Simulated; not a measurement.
Ru₂₁N (slab)

Input file:

```
crystal:
  lattice:
    - [4.059, 2.3434647426, 0.0]
    - [0.0, 4.6869294853, 0.0]
    - [0.0, 0.0, 30.246]
  atoms:
    - { symbol: Ru, position: [0.0, 0.0, 0.287641341] }
    - { symbol: Ru, position: [0.3333333333, 0.3333333333, 0.287641341] }
    - { symbol: Ru, position: [0.6666666667, 0.6666666667, 0.287641341] }
    - { symbol: Ru, position: [0.3333333333, 1.0, 0.3584275607] }
    - { symbol: Ru, position: [0.6666666667, 0.3333333333, 0.3584275607] }
    - { symbol: Ru, position: [0.0, 0.6666666667, 0.3584275607] }
    - { symbol: Ru, position: [0.0, 0.0, 0.4292137803] }
    - { symbol: Ru, position: [0.3333333333, 0.3333333333, 0.4292137803] }
    - { symbol: Ru, position: [0.6666666667, 0.6666666667, 0.4292137803] }
    - { symbol: Ru, position: [0.3333333333, 1.0, 0.5] }
    - { symbol: Ru, position: [0.6666666667, 0.3333333333, 0.5] }
    - { symbol: Ru, position: [0.0, 0.6666666667, 0.5] }
    - { symbol: Ru, position: [0.0, 0.0, 0.5707862197] }
    - { symbol: Ru, position: [0.3333333333, 0.3333333333, 0.5707862197] }
    - { symbol: Ru, position: [0.6666666667, 0.6666666667, 0.5707862197] }
    - { symbol: Ru, position: [0.3333333333, 1.0, 0.6415724393] }
    - { symbol: Ru, position: [0.6666666667, 0.3333333333, 0.6415724393] }
    - { symbol: Ru, position: [0.0, 0.6666666667, 0.6415724393] }
    - { symbol: Ru, position: [0.0, 0.0, 0.712358659] }
    - { symbol: Ru, position: [0.3333333333, 0.3333333333, 0.712358659] }
    - { symbol: Ru, position: [0.6666666667, 0.6666666667, 0.712358659] }
    - { symbol: "N", position: [0.3333333333, 0.0, 0.7470739933] }
scf:
  occupations: { method: gaussian, width: 0.1 }
output:
  forces: true
  stress: false
  efg: {}
  write_density: true
  write_potential: true
  elf: true
  volumetric_format: npy
hamiltonian:
  xc: pbe
efield:
  axis: 3
  dipole_correction: true
kpoints:
  mp_grid: { grid: [9, 9, 1] }
relax:
  f_tol: 0.01
```

Command:

```sh
dft run input.yaml --threads 4 --pin off --max-ram 10240MiB --backend cpu --events-out ev --progress --plain --runs-dir out
```

The fields are those of the relaxed geometry.

Computed without spin polarisation.

Computed with an electronic-structure code, DFT PBE, scalar-relativistic, plane waves, PAW.

Core electrons are frozen (PAW), and the valence fields are smoothed inside the atomic spheres.

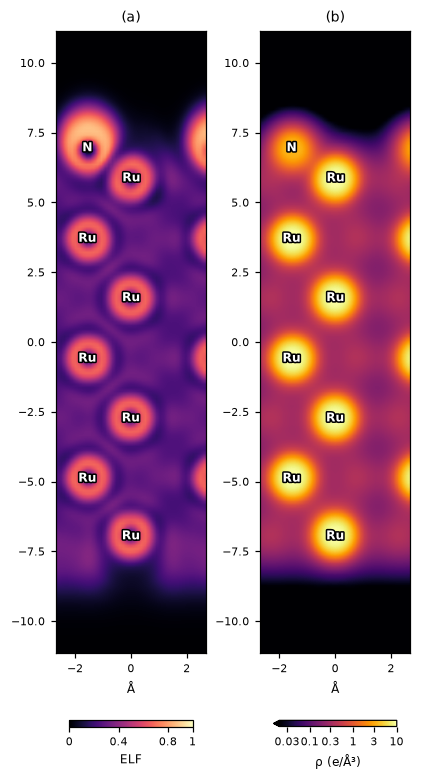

Figure 1. (a) ELF; (b) valence charge density (pseudo) on the (110) plane of the calculation cell, a cut from vacuum to vacuum.

Question: Describe what can be read from this map.

Answer: The section cuts through Ru and N sites.
Ru–N (1.91 Å): ρ at the midpoint is about 1.2 e/Å³; the ELF peaks at about 0.80 in the valence shell of N, 0.6 Å from its nucleus, and drops to about 0.35 between the two atoms.
Ru–Ru (2.59 Å): ρ is about 0.48 e/Å³ halfway; the ELF is about 0.35 at the midpoint.


The density dies away to nearly zero in the vacuum.
The features right at Ru lie inside the PAW spheres, where the map follows smoothed inner orbitals and isn't to be read closely.

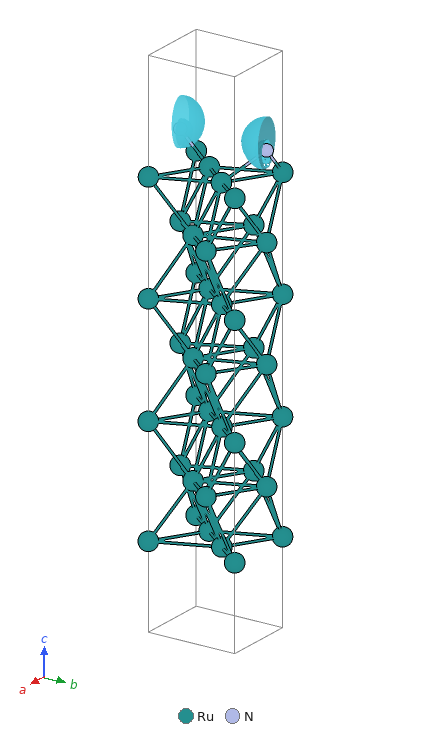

Figure 2. Isosurface of the ELF at 0.7 (cyan), seen slightly off an axis. Only the valence region is drawn (cores and ρ < 0.01 e/Å³ removed). Sticks mark near contacts.

Question: Where are the electrons localised?

Answer: The ELF exceeds this value in one region wrapped around N (its valence shell), counted in one cell of 22 atoms. Counts are for one cell; the picture repeats the cell along the surface.

Question: Metal or insulator at this level of theory?

Answer: It is metallic or semimetallic at this level of theory: no gap opens.

Run time: the PBE relaxation behind this (22 atoms in its input) took 4.4 min (wall time) on 4 threads of AMD EPYC 7R43 (Zen 3), with a peak memory of 3.2 GiB. The host was shared with other jobs. The program was a development build.
